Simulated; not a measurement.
# Run report: C₂H₇ClO₂Si, molecular dynamics (part 1 of 4)

C₂H₇ClO₂Si, computed with RKS PBE-D4/STO-3G.

It belongs to a series of runs on one base structure; here: dynamics from the start. Figures and captions count atoms from 1; the log counts them from 0 in places.

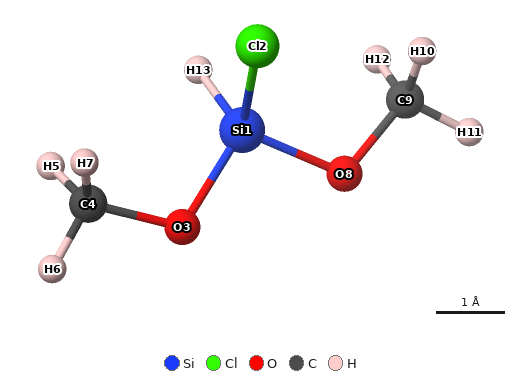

Figure 1. The input geometry (ball-and-stick view, seen at a tilt; atoms are numbered from 1 in the order of the input).

## Summary

```json
{"quantity": "outcome", "value": "finished"}
{"quantity": "mean temperature over the second half", "value": "237 K"}
{"quantity": "trajectory", "value": "166 steps, 83 fs"}
{"quantity": "ensemble", "value": "nvt_langevin"}
{"quantity": "temperature in the input", "value": "300.0 K"}
{"quantity": "time step", "value": "0.5 fs"}
{"quantity": "potential energy (last step)", "value": "−26357.4284 eV"}
{"quantity": "mean-field energy (last step)", "value": "−26357.1303 eV"}
{"quantity": "largest force (length of the vector) (last step)", "value": "1.513 eV/Å"}
{"quantity": "hardware", "value": "1 thread of AMD EPYC (Zen 5), 64 GiB of memory available, shared host"}
{"quantity": "wall time", "value": "3.9 min"}
{"quantity": "peak memory", "value": "0.12 GiB"}
```

So short a trajectory is not equilibrated. The logged temperature at the start can lie below the typed one, since it is counted over all degrees of freedom.

## Input file
```yaml
crystal:
  periodic: [false, false, false]
  atoms:
    - { symbol: Si, position_ang: [-0.016799, -0.062019, -0.492627] }
    - { symbol: Cl, position_ang: [-0.233696, -0.37935, 1.617385] }
    - { symbol: O, position_ang: [1.629115, 0.130991, -0.929607] }
    - { symbol: C, position_ang: [2.367691, -1.122646, -0.677704] }
    - { symbol: H, position_ang: [1.961913, -1.998149, -1.245225] }
    - { symbol: H, position_ang: [3.413917, -0.949807, -1.016193] }
    - { symbol: H, position_ang: [2.395942, -1.398428, 0.406113] }
    - { symbol: O, position_ang: [-0.676392, 1.447579, -0.96543] }
    - { symbol: C, position_ang: [-2.136439, 1.451369, -0.742502] }
    - { symbol: H, position_ang: [-2.411363, 1.338229, 0.336221] }
    - { symbol: H, position_ang: [-2.508948, 2.440858, -1.090681] }
    - { symbol: H, position_ang: [-2.674448, 0.657216, -1.320226] }
    - { symbol: H, position_ang: [-0.673794, -1.232243, -1.093826] }
basis:
  gaussian: { orbitals: STO-3G }
hamiltonian:
  xc: pbe
  dispersion: d4
md:
  timestep: 0.5
  n_steps: 166
  ensemble: nvt_langevin
  temperature: 300.0
  initial_velocities: maxwell_boltzmann
  seed: 96487
  friction: 0.05
```

Run as:
```bash
dft run input.yaml --threads 1 --pin off --max-ram 2048MiB --backend cpu --events-out ev --progress --plain --runs-dir out
```

## Output
```
Engine: dft, x86_64-unknown-linux-gnu
Functional definition: PBE
  parameter kappa = 0.804
  parameter beta = 0.06672455060314922
  exchange = pbe_x(kappa = kappa, mu = beta*pi^2/3)
  correlation = pbe_c(beta = beta)
644 factors; integrals over basis functions are off by at most 1.0e-5 eV
mean field evaluation 1: about -26353.7867 eV, gradient 3.2e1 eV
mean field evaluation 2: about -26347.1739 eV, gradient 5.9e1 eV
mean field evaluation 4: about -26357.4786 eV, gradient 2.2e0 eV
mean field evaluation 8: about -26357.3727 eV, gradient 1.0e-1 eV
mean field evaluation 16: about -26357.3727 eV, gradient 1.0e-5 eV
mean field -26357.37272443 eV, -968.6155819540 hartree, gradient 1.0e-5 eV, S^2 0.000000; 0 other end points of the search recorded, 0 dependent functions left out
the calculation of the forces begins
reference -26357.37275105 eV, -968.6155829321 hartree; 33, 33 occupied and 12, 12 virtual orbitals, 644 factors
md step     0: t =     0.00 fs  T =   276.9 K  F+E_penalty+E_count = -26357.67057772 eV  E_kin = 0.465336 eV  (24 SCF iters)
these checks for a lower state are left out or cut short: starts, cluster_reference, orbital_swaps, neighbouring_geometries, increment
644 factors; integrals over basis functions are off by at most 1.0e-5 eV
mean field -26357.36288194 eV, -968.6152202492 hartree, gradient 1.4e-5 eV, S^2 0.000000; 0 other end points of the search recorded, 0 dependent functions left out
the calculation of the forces begins
reference -26357.36290862 eV, -968.6152212294 hartree; 33, 33 occupied and 12, 12 virtual orbitals, 644 factors
md step     1: t =     0.50 fs  T =   282.1 K  F+E_penalty+E_count = -26357.66073450 eV  E_kin = 0.474077 eV  (27 SCF iters)
[... from here on the SCF iterations and repeated set-up lines of each step are left out, up to the last step ...]
md step     2: t =     1.00 fs  T =   250.3 K  F+E_penalty+E_count = -26357.63488243 eV  E_kin = 0.420595 eV  (27 SCF iters)
md step     3: t =     1.50 fs  T =   256.6 K  F+E_penalty+E_count = -26357.60146442 eV  E_kin = 0.431238 eV  (28 SCF iters)
md step     4: t =     2.00 fs  T =   249.4 K  F+E_penalty+E_count = -26357.57046384 eV  E_kin = 0.419041 eV  (27 SCF iters)
md step     5: t =     2.50 fs  T =   221.5 K  F+E_penalty+E_count = -26357.54770516 eV  E_kin = 0.372218 eV  (27 SCF iters)
md step     6: t =     3.00 fs  T =   202.8 K  F+E_penalty+E_count = -26357.52786147 eV  E_kin = 0.340785 eV  (27 SCF iters)
md step     7: t =     3.50 fs  T =   183.2 K  F+E_penalty+E_count = -26357.50928631 eV  E_kin = 0.307855 eV  (28 SCF iters)
md step     8: t =     4.00 fs  T =   154.2 K  F+E_penalty+E_count = -26357.49364665 eV  E_kin = 0.259121 eV  (23 SCF iters)
md step     9: t =     4.50 fs  T =   150.9 K  F+E_penalty+E_count = -26357.47872639 eV  E_kin = 0.253617 eV  (21 SCF iters)
md step    10: t =     5.00 fs  T =   138.4 K  F+E_penalty+E_count = -26357.46657651 eV  E_kin = 0.232619 eV  (21 SCF iters)
md step    11: t =     5.50 fs  T =   135.6 K  F+E_penalty+E_count = -26357.45810290 eV  E_kin = 0.227818 eV  (22 SCF iters)
md step    12: t =     6.00 fs  T =   146.0 K  F+E_penalty+E_count = -26357.45468545 eV  E_kin = 0.245295 eV  (20 SCF iters)
md step    13: t =     6.50 fs  T =   164.2 K  F+E_penalty+E_count = -26357.45474655 eV  E_kin = 0.275929 eV  (21 SCF iters)
md step    14: t =     7.00 fs  T =   148.6 K  F+E_penalty+E_count = -26357.45610751 eV  E_kin = 0.249634 eV  (21 SCF iters)
md step    15: t =     7.50 fs  T =   164.9 K  F+E_penalty+E_count = -26357.46572205 eV  E_kin = 0.277086 eV  (21 SCF iters)
md step    16: t =     8.00 fs  T =   172.0 K  F+E_penalty+E_count = -26357.48198853 eV  E_kin = 0.289041 eV  (21 SCF iters)
md step    17: t =     8.50 fs  T =   205.1 K  F+E_penalty+E_count = -26357.49346480 eV  E_kin = 0.344649 eV  (21 SCF iters)
md step    18: t =     9.00 fs  T =   249.7 K  F+E_penalty+E_count = -26357.49283788 eV  E_kin = 0.419542 eV  (28 SCF iters)
md step    19: t =     9.50 fs  T =   223.4 K  F+E_penalty+E_count = -26357.48248371 eV  E_kin = 0.375431 eV  (27 SCF iters)
md step    20: t =    10.00 fs  T =   223.7 K  F+E_penalty+E_count = -26357.47343170 eV  E_kin = 0.375941 eV  (21 SCF iters)
md step    21: t =    10.50 fs  T =   188.0 K  F+E_penalty+E_count = -26357.47584375 eV  E_kin = 0.315877 eV  (21 SCF iters)
md step    22: t =    11.00 fs  T =   191.6 K  F+E_penalty+E_count = -26357.49505670 eV  E_kin = 0.321974 eV  (21 SCF iters)
md step    23: t =    11.50 fs  T =   204.9 K  F+E_penalty+E_count = -26357.52338435 eV  E_kin = 0.344389 eV  (27 SCF iters)
md step    24: t =    12.00 fs  T =   237.7 K  F+E_penalty+E_count = -26357.55410898 eV  E_kin = 0.399386 eV  (27 SCF iters)
md step    25: t =    12.50 fs  T =   243.2 K  F+E_penalty+E_count = -26357.57795823 eV  E_kin = 0.408686 eV  (28 SCF iters)
md step    26: t =    13.00 fs  T =   251.4 K  F+E_penalty+E_count = -26357.58252085 eV  E_kin = 0.422416 eV  (28 SCF iters)
md step    27: t =    13.50 fs  T =   251.0 K  F+E_penalty+E_count = -26357.56646139 eV  E_kin = 0.421740 eV  (27 SCF iters)
md step    28: t =    14.00 fs  T =   211.4 K  F+E_penalty+E_count = -26357.53565858 eV  E_kin = 0.355292 eV  (27 SCF iters)
md step    29: t =    14.50 fs  T =   224.3 K  F+E_penalty+E_count = -26357.49998435 eV  E_kin = 0.376873 eV  (27 SCF iters)
md step    30: t =    15.00 fs  T =   184.1 K  F+E_penalty+E_count = -26357.46168426 eV  E_kin = 0.309410 eV  (28 SCF iters)
md step    31: t =    15.50 fs  T =   158.6 K  F+E_penalty+E_count = -26357.42477916 eV  E_kin = 0.266560 eV  (28 SCF iters)
md step    32: t =    16.00 fs  T =   161.2 K  F+E_penalty+E_count = -26357.40419108 eV  E_kin = 0.270885 eV  (22 SCF iters)
md step    33: t =    16.50 fs  T =   188.2 K  F+E_penalty+E_count = -26357.40352545 eV  E_kin = 0.316317 eV  (28 SCF iters)
md step    34: t =    17.00 fs  T =   210.0 K  F+E_penalty+E_count = -26357.41512138 eV  E_kin = 0.352865 eV  (28 SCF iters)
md step    35: t =    17.50 fs  T =   228.9 K  F+E_penalty+E_count = -26357.43726470 eV  E_kin = 0.384611 eV  (27 SCF iters)
md step    36: t =    18.00 fs  T =   262.8 K  F+E_penalty+E_count = -26357.46467881 eV  E_kin = 0.441584 eV  (27 SCF iters)
md step    37: t =    18.50 fs  T =   230.4 K  F+E_penalty+E_count = -26357.48754826 eV  E_kin = 0.387077 eV  (27 SCF iters)
md step    38: t =    19.00 fs  T =   247.3 K  F+E_penalty+E_count = -26357.49244584 eV  E_kin = 0.415494 eV  (27 SCF iters)
md step    39: t =    19.50 fs  T =   229.0 K  F+E_penalty+E_count = -26357.47574328 eV  E_kin = 0.384808 eV  (27 SCF iters)
md step    40: t =    20.00 fs  T =   201.8 K  F+E_penalty+E_count = -26357.44184716 eV  E_kin = 0.339073 eV  (26 SCF iters)
md step    41: t =    20.50 fs  T =   185.8 K  F+E_penalty+E_count = -26357.39921272 eV  E_kin = 0.312183 eV  (28 SCF iters)
md step    42: t =    21.00 fs  T =   190.2 K  F+E_penalty+E_count = -26357.37119378 eV  E_kin = 0.319539 eV  (28 SCF iters)
md step    43: t =    21.50 fs  T =   195.9 K  F+E_penalty+E_count = -26357.36945352 eV  E_kin = 0.329197 eV  (28 SCF iters)
md step    44: t =    22.00 fs  T =   231.5 K  F+E_penalty+E_count = -26357.39014823 eV  E_kin = 0.389002 eV  (29 SCF iters)
md step    45: t =    22.50 fs  T =   269.7 K  F+E_penalty+E_count = -26357.41938367 eV  E_kin = 0.453219 eV  (27 SCF iters)
md step    46: t =    23.00 fs  T =   285.3 K  F+E_penalty+E_count = -26357.44072952 eV  E_kin = 0.479353 eV  (27 SCF iters)
md step    47: t =    23.50 fs  T =   277.6 K  F+E_penalty+E_count = -26357.44753617 eV  E_kin = 0.466406 eV  (27 SCF iters)
md step    48: t =    24.00 fs  T =   292.9 K  F+E_penalty+E_count = -26357.43458402 eV  E_kin = 0.492258 eV  (28 SCF iters)
md step    49: t =    24.50 fs  T =   245.2 K  F+E_penalty+E_count = -26357.40728491 eV  E_kin = 0.412012 eV  (27 SCF iters)
md step    50: t =    25.00 fs  T =   236.9 K  F+E_penalty+E_count = -26357.37698427 eV  E_kin = 0.398046 eV  (27 SCF iters)
md step    51: t =    25.50 fs  T =   235.9 K  F+E_penalty+E_count = -26357.34626709 eV  E_kin = 0.396354 eV  (28 SCF iters)
md step    52: t =    26.00 fs  T =   232.8 K  F+E_penalty+E_count = -26357.32204673 eV  E_kin = 0.391112 eV  (27 SCF iters)
md step    53: t =    26.50 fs  T =   193.8 K  F+E_penalty+E_count = -26357.31203079 eV  E_kin = 0.325703 eV  (28 SCF iters)
md step    54: t =    27.00 fs  T =   201.2 K  F+E_penalty+E_count = -26357.31578299 eV  E_kin = 0.338109 eV  (28 SCF iters)
md step    55: t =    27.50 fs  T =   215.4 K  F+E_penalty+E_count = -26357.32677794 eV  E_kin = 0.361877 eV  (29 SCF iters)
md step    56: t =    28.00 fs  T =   230.2 K  F+E_penalty+E_count = -26357.34128736 eV  E_kin = 0.386828 eV  (28 SCF iters)
md step    57: t =    28.50 fs  T =   257.4 K  F+E_penalty+E_count = -26357.34967068 eV  E_kin = 0.432612 eV  (27 SCF iters)
md step    58: t =    29.00 fs  T =   254.1 K  F+E_penalty+E_count = -26357.34664221 eV  E_kin = 0.426946 eV  (27 SCF iters)
md step    59: t =    29.50 fs  T =   267.4 K  F+E_penalty+E_count = -26357.33449281 eV  E_kin = 0.449390 eV  (24 SCF iters)
md step    60: t =    30.00 fs  T =   253.3 K  F+E_penalty+E_count = -26357.31158721 eV  E_kin = 0.425568 eV  (27 SCF iters)
md step    61: t =    30.50 fs  T =   240.9 K  F+E_penalty+E_count = -26357.28608180 eV  E_kin = 0.404764 eV  (27 SCF iters)
md step    62: t =    31.00 fs  T =   245.2 K  F+E_penalty+E_count = -26357.27109820 eV  E_kin = 0.412018 eV  (27 SCF iters)
md step    63: t =    31.50 fs  T =   281.0 K  F+E_penalty+E_count = -26357.28058926 eV  E_kin = 0.472130 eV  (27 SCF iters)
md step    64: t =    32.00 fs  T =   291.7 K  F+E_penalty+E_count = -26357.31199792 eV  E_kin = 0.490205 eV  (27 SCF iters)
md step    65: t =    32.50 fs  T =   315.7 K  F+E_penalty+E_count = -26357.35193592 eV  E_kin = 0.530523 eV  (27 SCF iters)
md step    66: t =    33.00 fs  T =   375.1 K  F+E_penalty+E_count = -26357.39136665 eV  E_kin = 0.630234 eV  (27 SCF iters)
md step    67: t =    33.50 fs  T =   372.9 K  F+E_penalty+E_count = -26357.42000258 eV  E_kin = 0.626694 eV  (27 SCF iters, 3 dispersion substeps)
md step    68: t =    34.00 fs  T =   347.8 K  F+E_penalty+E_count = -26357.43236770 eV  E_kin = 0.584465 eV  (27 SCF iters, 3 dispersion substeps)
md step    69: t =    34.50 fs  T =   337.6 K  F+E_penalty+E_count = -26357.42091960 eV  E_kin = 0.567248 eV  (27 SCF iters, 3 dispersion substeps)
md step    70: t =    35.00 fs  T =   301.4 K  F+E_penalty+E_count = -26357.38665942 eV  E_kin = 0.506511 eV  (27 SCF iters, 3 dispersion substeps)
md step    71: t =    35.50 fs  T =   230.9 K  F+E_penalty+E_count = -26357.34646060 eV  E_kin = 0.387937 eV  (27 SCF iters, 3 dispersion substeps)
md step    72: t =    36.00 fs  T =   199.0 K  F+E_penalty+E_count = -26357.31078488 eV  E_kin = 0.334367 eV  (28 SCF iters, 3 dispersion substeps)
md step    73: t =    36.50 fs  T =   163.1 K  F+E_penalty+E_count = -26357.28744765 eV  E_kin = 0.274001 eV  (27 SCF iters, 3 dispersion substeps)
md step    74: t =    37.00 fs  T =   197.6 K  F+E_penalty+E_count = -26357.27900478 eV  E_kin = 0.332061 eV  (27 SCF iters, 3 dispersion substeps)
md step    75: t =    37.50 fs  T =   208.8 K  F+E_penalty+E_count = -26357.27727683 eV  E_kin = 0.350924 eV  (27 SCF iters, 3 dispersion substeps)
md step    76: t =    38.00 fs  T =   199.9 K  F+E_penalty+E_count = -26357.27659132 eV  E_kin = 0.335894 eV  (27 SCF iters, 3 dispersion substeps)
md step    77: t =    38.50 fs  T =   211.8 K  F+E_penalty+E_count = -26357.27934290 eV  E_kin = 0.355876 eV  (26 SCF iters, 3 dispersion substeps)
md step    78: t =    39.00 fs  T =   221.8 K  F+E_penalty+E_count = -26357.28206493 eV  E_kin = 0.372732 eV  (27 SCF iters, 3 dispersion substeps)
md step    79: t =    39.50 fs  T =   189.7 K  F+E_penalty+E_count = -26357.27930510 eV  E_kin = 0.318732 eV  (27 SCF iters, 3 dispersion substeps)
md step    80: t =    40.00 fs  T =   213.3 K  F+E_penalty+E_count = -26357.27782927 eV  E_kin = 0.358418 eV  (27 SCF iters, 3 dispersion substeps)
md step    81: t =    40.50 fs  T =   216.5 K  F+E_penalty+E_count = -26357.27995305 eV  E_kin = 0.363829 eV  (27 SCF iters, 3 dispersion substeps)
md step    82: t =    41.00 fs  T =   219.7 K  F+E_penalty+E_count = -26357.28563925 eV  E_kin = 0.369245 eV  (27 SCF iters, 3 dispersion substeps)
md step    83: t =    41.50 fs  T =   210.0 K  F+E_penalty+E_count = -26357.29930712 eV  E_kin = 0.352819 eV  (27 SCF iters, 3 dispersion substeps)
md step    84: t =    42.00 fs  T =   226.2 K  F+E_penalty+E_count = -26357.32137130 eV  E_kin = 0.380022 eV  (27 SCF iters, 3 dispersion substeps)
md step    85: t =    42.50 fs  T =   221.8 K  F+E_penalty+E_count = -26357.34336352 eV  E_kin = 0.372770 eV  (27 SCF iters, 3 dispersion substeps)
md step    86: t =    43.00 fs  T =   233.0 K  F+E_penalty+E_count = -26357.35929690 eV  E_kin = 0.391522 eV  (27 SCF iters, 3 dispersion substeps)
md step    87: t =    43.50 fs  T =   253.8 K  F+E_penalty+E_count = -26357.36574240 eV  E_kin = 0.426548 eV  (27 SCF iters, 3 dispersion substeps)
md step    88: t =    44.00 fs  T =   226.1 K  F+E_penalty+E_count = -26357.36443103 eV  E_kin = 0.379893 eV  (27 SCF iters, 3 dispersion substeps)
md step    89: t =    44.50 fs  T =   229.0 K  F+E_penalty+E_count = -26357.35542814 eV  E_kin = 0.384790 eV  (27 SCF iters, 3 dispersion substeps)
md step    90: t =    45.00 fs  T =   242.8 K  F+E_penalty+E_count = -26357.34144780 eV  E_kin = 0.408044 eV  (27 SCF iters, 3 dispersion substeps)
md step    91: t =    45.50 fs  T =   253.4 K  F+E_penalty+E_count = -26357.32789559 eV  E_kin = 0.425744 eV  (27 SCF iters, 3 dispersion substeps)
md step    92: t =    46.00 fs  T =   256.8 K  F+E_penalty+E_count = -26357.32076302 eV  E_kin = 0.431461 eV  (27 SCF iters, 3 dispersion substeps)
md step    93: t =    46.50 fs  T =   287.3 K  F+E_penalty+E_count = -26357.32598994 eV  E_kin = 0.482834 eV  (27 SCF iters, 3 dispersion substeps)
md step    94: t =    47.00 fs  T =   316.8 K  F+E_penalty+E_count = -26357.33805715 eV  E_kin = 0.532313 eV  (28 SCF iters, 3 dispersion substeps)
md step    95: t =    47.50 fs  T =   275.7 K  F+E_penalty+E_count = -26357.34835031 eV  E_kin = 0.463264 eV  (27 SCF iters, 3 dispersion substeps)
md step    96: t =    48.00 fs  T =   273.1 K  F+E_penalty+E_count = -26357.35113186 eV  E_kin = 0.458869 eV  (27 SCF iters, 3 dispersion substeps)
md step    97: t =    48.50 fs  T =   238.3 K  F+E_penalty+E_count = -26357.34052094 eV  E_kin = 0.400452 eV  (24 SCF iters, 3 dispersion substeps)
md step    98: t =    49.00 fs  T =   196.4 K  F+E_penalty+E_count = -26357.32567128 eV  E_kin = 0.330045 eV  (27 SCF iters, 3 dispersion substeps)
md step    99: t =    49.50 fs  T =   196.6 K  F+E_penalty+E_count = -26357.31539420 eV  E_kin = 0.330359 eV  (27 SCF iters, 3 dispersion substeps)
md step   100: t =    50.00 fs  T =   196.2 K  F+E_penalty+E_count = -26357.31032993 eV  E_kin = 0.329703 eV  (27 SCF iters, 3 dispersion substeps)
md step   101: t =    50.50 fs  T =   212.4 K  F+E_penalty+E_count = -26357.30807820 eV  E_kin = 0.356850 eV  (27 SCF iters, 3 dispersion substeps)
md step   102: t =    51.00 fs  T =   226.1 K  F+E_penalty+E_count = -26357.31274240 eV  E_kin = 0.379899 eV  (27 SCF iters, 3 dispersion substeps)
md step   103: t =    51.50 fs  T =   226.7 K  F+E_penalty+E_count = -26357.32395927 eV  E_kin = 0.380872 eV  (27 SCF iters, 3 dispersion substeps)
```
